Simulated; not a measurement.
# (GaAs)3(CdS)1 [001] superlattice, started as zinc blende: from the cell to its phonons, part 2 of 2

Task: relax (GaAs)3(CdS)1 [001] superlattice, started as zinc blende, then find its harmonic phonons.

DFT PBE, scalar-relativistic, plane waves, PAW.

So far. Step 4 (Tight relaxation): The largest force component left is 0.26 meV/Å and the pressure is 0.000 GPa, within the tolerances set. The cell now holds 24.45 Å³/atom. The relaxed cell has a, b, c = 4.071, 4.111, 11.686 Å (conventional setting).

The structure was built from a prototype and need not be the compound's stable phase.

## Step 5: Linear response at the zone centre

The zone centre is the only wavevector solved here; it holds the modes that light can see, as far as symmetry allows. No field response is asked, since the mesh shows no gap.

input.yaml

```yaml
crystal:
  lattice:
    - [2.8789393319, 2.8789393319, 0.0]
    - [-2.9070277047, 2.9070277047, 0.0]
    - [0.0, 0.0, 11.6863068927]
  atoms:
    - { symbol: As, position: [0.5, 1.0, 0.1254372556] }
    - { symbol: As, position: [1.0, 0.5, 0.3697958665] }
    - { symbol: As, position: [0.5, 1.0, 0.6126792752] }
    - { symbol: Cd, position: [0.5, 0.5, 0.7474504788] }
    - { symbol: Ga, position: [0.0, 0.0, 0.0067761737] }
    - { symbol: Ga, position: [0.5, 0.5, 0.2493004717] }
    - { symbol: Ga, position: [0.0, 0.0, 0.4944401933] }
    - { symbol: S, position: [1.0, 0.5, 0.8941202852] }
kpoints:
  mp_grid: { grid: [12, 12, 4] }
hamiltonian:
  xc: pbe
scf:
  occupations: { method: methfessel_paxton, width: 0.2 }
output:
  eigenvalues: true
phonons:
  method: dfpt
```

Started as:

```
dft run input.yaml --threads 8 --pin off --max-ram 14336MiB --backend cpu --events-out ev --progress --plain --runs-dir out
```

Numbers of over 12 decimals in the logs are rounded to 6 here.

What it wrote:

```text
zone centre: on kpoints.mp_grid the ground state, and the responses unless they are solved on pairs of k-points, stand on 222 of the mesh's 576 k-points, reduced under 2 symmetry operations, with k and −k counted as one. Each operation leaves every solved displacement unchanged or reverses it
[...]
Crystal: 8 atoms, lattice volume = 195.609 Å³
Basis set: ecut = 420 eV, 3831 PW (Γ), exchange–correlation on 60×60×160 points (8 copies of the dense FFT grid, shifted against one another)
Bands: 66, of which v1, the nominal top of the filled ones, is band 55 counted from 1 (54 counted from 0)
Symmetry: 4 space group operations
k-points: 222 of 576 (irreducible under 2 space group operations, time reversal used)
[...]
SCF iter   1: F=—  HF=-35076.910127 eV  |F-HF|=—  |Δ(HF+E_count)|=         —  Δρ=2.20e-3  dr2=4.71e-2  ethr=1.77e-3  ⟨swp⟩=5.6  Hψ=48252  notcnv=0
[...]
SCF iter  12: F=-35076.904213 eV  HF=-35076.904213 eV  |F-HF|=0.00e0  |Δ(HF+E_count)|=  2.91e-11  S|Δr|=    0.00e0  Δρ=2.79e-8  dr2=2.48e-12  ethr=1.00e-12  ⟨swp⟩=9.9  Hψ=68859  notcnv=0
SCF 1 converged in 12 iterations: F = -35076.904213 eV  dr2 = 2.48e-12
[...]
DFPT response loops at Γ: preconditioner auto → Kerker (q_TF=auto, 2.479 Å⁻¹) (partly filled bands, converged f_vac=0.104); β = 1.00, the filter's whole step (`scf.mixing.beta` (0.50) is not read by the response loops under this deck's `scf.mixing.preconditioner`; to damp them name `kerker` or `kerker_dos`, under which they read `scf.mixing.beta`, and type it under 1.00, their step now; both keys bind the ground state too); Broyden in place of MSR1
SCF converged after 12 iterations
[...]
Free energy (F): -35076.904213 eV
[...]
Internal energy: -35076.902929 eV  (E = F + TS)
E sigma→0 (E₀):  -35076.903892 eV
Entropy (-TS):   -0.001284 eV (-0.161 meV/atom)
Fermi energy:    7.910985 eV
[...]
--- Band table (eV; the first three rows and the last of 222) ---
  k-point 0: bands = [... 51 lower, 6.2418, 6.7946, 7.1531, 7.3503, 7.8561, 8.8723, 8.9862, 9.6248, ... 7 higher]
  k-point 1: bands = [... 51 lower, 6.1793, 6.3114, 7.0529, 7.7877, 7.9420, 8.8888, 8.9703, 9.5797, ... 7 higher]
  k-point 2: bands = [... 51 lower, 6.3728, 6.3822, 6.9154, 7.7164, 8.3449, 8.9128, 8.9924, 9.4276, ... 7 higher]
  k-point 221: bands = [... 51 lower, 4.6804, 4.8246, 4.9450, 5.3865, 9.6437, 9.7318, 10.0094, 10.1864, ... 7 higher]
--- Phonons (Γ-DFPT): 16 representative perturbations + reference, on 222 of 576 k-points (Σ response iterations 59) ---
  k mesh reduced under 2 symmetry operations, with k and −k counted as one. Each operation leaves every solved displacement unchanged or reverses it
  ASR residual: 3.513e-5 → 0.000e0 eV/Å²; symmetrization residual: 1.173e-5 eV/Å²
  ASR residual per site (eV/Å²): 1.18e-5 1.22e-5 2.37e-5 2.14e-5 1.22e-5 7.70e-6 1.79e-5 3.51e-5
  Γ frequencies (cm⁻¹): 0.00 0.00 0.00 43.36 47.25 60.61 61.29 72.18 74.33 102.58 120.91 179.09 190.75 208.07 211.12 216.12 220.29 237.97 243.41 245.48 248.57 249.19 260.76 281.28
  non-analytic LO–TO correction: not included (Born effective charges unavailable; polar crystals: no LO–TO splitting at Γ)
```

Run time: 12 min. Hardware: 8 threads of Arm Neoverse V2, shared host; peak memory 8.3 GiB; 1.5 h of CPU time.

In the SCF lines HF is the Harris–Foulkes energy and dr2 the Hartree energy of the density residual, in eV; the loop may stop once dr2 is under the threshold and the program's other checks hold. Hψ counts applications of the Hamiltonian.

Numbers from this step:

```yaml
sum_rule_residual_before_enforcement: 3.51e-5 eV/Å²
point_group: mm2
highest_optical_mode_at_the_zone_centre_no_lo_to_term: 281.3 cm⁻¹
lowest_optical_zone_centre_mode: 43.36 cm⁻¹
```

Patterns of degenerate modes are one choice out of their space. Modes at Γ, with each element's share of the kinetic energy:

| mode | frequency (cm⁻¹) | symmetry | As % | Cd % | Ga % | S % |
| --- | --- | --- | --- | --- | --- | --- |
| 1 | 0.0 | acoustic | 39 | 19 | 36 | 6 |
| 2 | 0.0 | acoustic | 39 | 19 | 36 | 6 |
| 3 | 0.0 | acoustic | 39 | 19 | 36 | 6 |
| 4 | 43.4 | B2 | 33 | 46 | 19 | 2 |
| 5 | 47.2 | B1 | 14 | 66 | 15 | 5 |
| 6 | 60.6 | B1 | 45 | 6 | 49 | 0 |
| 7 | 61.3 | B2 | 34 | 1 | 61 | 4 |
| 8 | 72.2 | B1 | 44 | 0 | 56 | 0 |
| 9 | 74.3 | B2 | 16 | 0 | 75 | 9 |
| 10 | 102.6 | A1 | 35 | 42 | 23 | 0 |
| 11 | 120.9 | A1 | 33 | 13 | 44 | 10 |
| 12 | 179.1 | A1 | 33 | 23 | 40 | 5 |
| 13 | 190.8 | B1 | 3 | 9 | 1 | 88 |
| 14 | 208.1 | B2 | 64 | 30 | 3 | 3 |
| 15 | 211.1 | B2 | 23 | 3 | 32 | 42 |
| 16 | 216.1 | A1 | 69 | 0 | 17 | 15 |
| 17 | 220.3 | B2 | 49 | 1 | 41 | 9 |
| 18 | 238.0 | B2 | 42 | 0 | 33 | 25 |
| 19 | 243.4 | A1 | 37 | 2 | 52 | 9 |
| 20 | 245.5 | B1 | 54 | 0 | 45 | 1 |
| 21 | 248.6 | A1 | 46 | 0 | 53 | 0 |
| 22 | 249.2 | B1 | 51 | 0 | 48 | 1 |
| 23 | 260.8 | B1 | 50 | 0 | 49 | 1 |
| 24 | 281.3 | A1 | 8 | 1 | 35 | 56 |

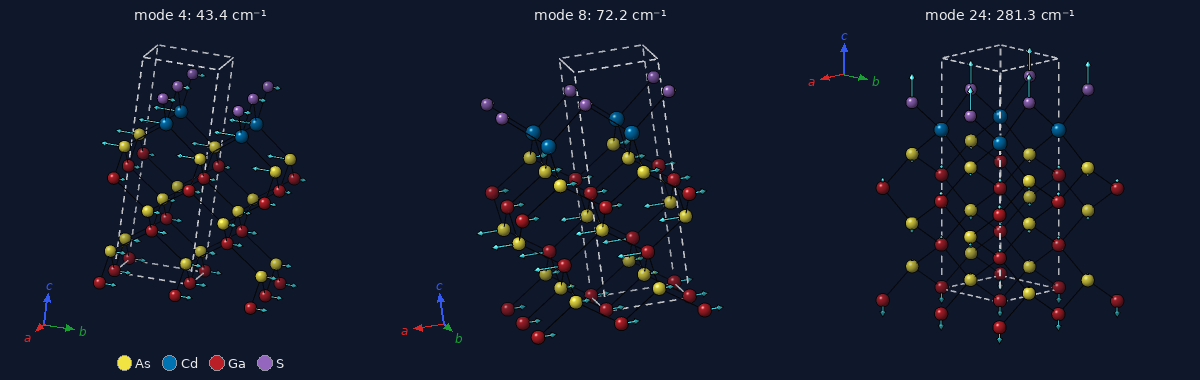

Displacement patterns of modes 4, 8 and 24 at Γ; arrows are exaggerated. 2×2×1 cells are drawn. Some periodic images of atoms are drawn too.

Before it was imposed, the acoustic sum rule was missed by 3.5e-5 eV/Å². Small misses are needed for a sound result but don't prove that mesh and cutoff are converged. The lowest optical mode is real, 43.4 cm⁻¹.

## Step 6: Another isotope, element Cd, natural mass 112.414 amu

An isotope changes the mass and not the force constants, so no new electronic calculation is needed; the shifts show which modes move this element.

The same force constants with the mass of Cd changed from 112.414 to 115.905 u (phonopy, no LO-TO term). Both lists are sorted by frequency; levels can cross, so a row need not hold one and the same mode. Modes under 3 cm⁻¹ are left out. Isotope shifts, by row:

| q | rank | natural mass (cm⁻¹) | changed mass (cm⁻¹) |
| --- | --- | --- | --- |
| 0 0 0 | 4 | 43.36 | 43.06 |
| 0 0 0 | 5 | 47.25 | 46.78 |
| 0 0 0 | 6 | 60.61 | 60.55 |
| 0 0 0 | 7 | 61.29 | 61.28 |
| 0 0 0 | 8 | 72.18 | 72.17 |
| 0 0 0 | 9 | 74.33 | 74.33 |
| 0 0 0 | 10 | 102.6 | 101.9 |
| 0 0 0 | 11 | 120.9 | 120.7 |
| 0 0 0 | 12 | 179.1 | 178.5 |
| 0 0 0 | 13 | 190.8 | 190.5 |
| 0 0 0 | 14 | 208.1 | 207.1 |
| 0 0 0 | 15 | 211.1 | 211.1 |
| 0 0 0 | 16 | 216.1 | 216.1 |
| 0 0 0 | 17 | 220.3 | 220.3 |
| 0 0 0 | 18 | 238 | 238 |
| 0 0 0 | 19 | 243.4 | 243.3 |
| 0 0 0 | 20 | 245.5 | 245.5 |
| 0 0 0 | 21 | 248.6 | 248.6 |
| 0 0 0 | 22 | 249.2 | 249.2 |
| 0 0 0 | 23 | 260.8 | 260.8 |
| 0 0 0 | 24 | 281.3 | 281.3 |

A mode of this element alone would shift by -1.52 %. The highest zone-centre frequency without the field goes from 281.3 to 281.3 cm⁻¹ (-0.0 %). The product of the frequency ratios over all optical modes at Γ is 0.964; the product rule, (m/m′)^(3k/2) (M′/M)^(3/2) with k = 1 such atoms and M the mass of the cell, gives 0.964.

## Step 7: Isotope substitution, element Ga, natural mass 69.723 amu

The same for Ga, from 69.72 to 70.92 u.

A mode of this element alone would shift by -0.85 %. The highest zone-centre frequency without the field goes from 281.3 to 280.4 cm⁻¹ (-0.3 %). The product of the frequency ratios over all optical modes at Γ is 0.935; the product rule, (m/m′)^(3k/2) (M′/M)^(3/2) with k = 3 such atoms and M the mass of the cell, gives 0.935.

## Step 8: Another isotope, element S, natural mass 32.06 amu

The same for S, from 32.06 to 33.97 u.

The same force constants with the mass of S changed from 32.060 to 33.968 u (phonopy, no LO-TO term). Both lists are sorted by frequency; levels can cross, so a row need not hold one and the same mode. Modes under 3 cm⁻¹ are left out. Isotope shifts, by row:

| q | rank | natural mass (cm⁻¹) | changed mass (cm⁻¹) |
| --- | --- | --- | --- |
| 0 0 0 | 4 | 43.36 | 43.34 |
| 0 0 0 | 5 | 47.25 | 47.19 |
| 0 0 0 | 6 | 60.61 | 60.61 |
| 0 0 0 | 7 | 61.29 | 61.22 |
| 0 0 0 | 8 | 72.18 | 72.17 |
| 0 0 0 | 9 | 74.33 | 74.14 |
| 0 0 0 | 10 | 102.6 | 102.6 |
| 0 0 0 | 11 | 120.9 | 120.5 |
| 0 0 0 | 12 | 179.1 | 178.8 |
| 0 0 0 | 13 | 190.8 | 186 |
| 0 0 0 | 14 | 208.1 | 207.3 |
| 0 0 0 | 15 | 211.1 | 208.9 |
| 0 0 0 | 16 | 216.1 | 215.1 |
| 0 0 0 | 17 | 220.3 | 219.8 |
| 0 0 0 | 18 | 238 | 236.5 |
| 0 0 0 | 19 | 243.4 | 242.7 |
| 0 0 0 | 20 | 245.5 | 245.4 |
| 0 0 0 | 21 | 248.6 | 248.6 |
| 0 0 0 | 22 | 249.2 | 249.2 |
| 0 0 0 | 23 | 260.8 | 260.7 |
| 0 0 0 | 24 | 281.3 | 277 |

A mode of this element alone would shift by -2.85 %. The highest zone-centre frequency without the field goes from 281.3 to 277.0 cm⁻¹ (-1.5 %). The product of the frequency ratios over all optical modes at Γ is 0.922; the product rule, (m/m′)^(3k/2) (M′/M)^(3/2) with k = 1 such atoms and M the mass of the cell, gives 0.921.

## Step 9: Summary of results

```
space group after relaxation (within 0.01 Å)            : Pmm2
volume per atom                                         : 24.5 Å³
electronic character                                    : no gap on this mesh
highest optical mode at the zone centre (no LO-TO term) : 281 cm⁻¹
lowest optical zone-centre mode                         : 43.4 cm⁻¹
imaginary modes at Γ (the only wavevector solved)       : none
```

**Reading.** The structure is stable against zone-centre distortions, since no mode there is imaginary; other wavevectors were not solved, so zone-boundary instabilities are untested. The optical modes at Γ span 43 to 281 cm⁻¹. No dispersion was computed. With no gap, or one that is small against the smearing, the frequencies hang on the k mesh and the smearing, most of all near Kohn anomalies. A semilocal functional can close a gap that the real compound would have, so the metallic treatment may be an artefact of the level. The starting cell was built on a prototype and not taken from a measurement, so the phase need not exist. These are harmonic frequencies at zero temperature: anharmonic shifts, linewidths and thermal expansion are left out.

[Logs are printed without paths, hosts, clocks, repeated set-up lines and the standing remarks that a program may print on its own settings, such as how far it seeks lower states.]

[Hosts, paths, dates, database ids (printed as entryN), source tags and the programs' standing remarks are cut or masked in the printed files.]
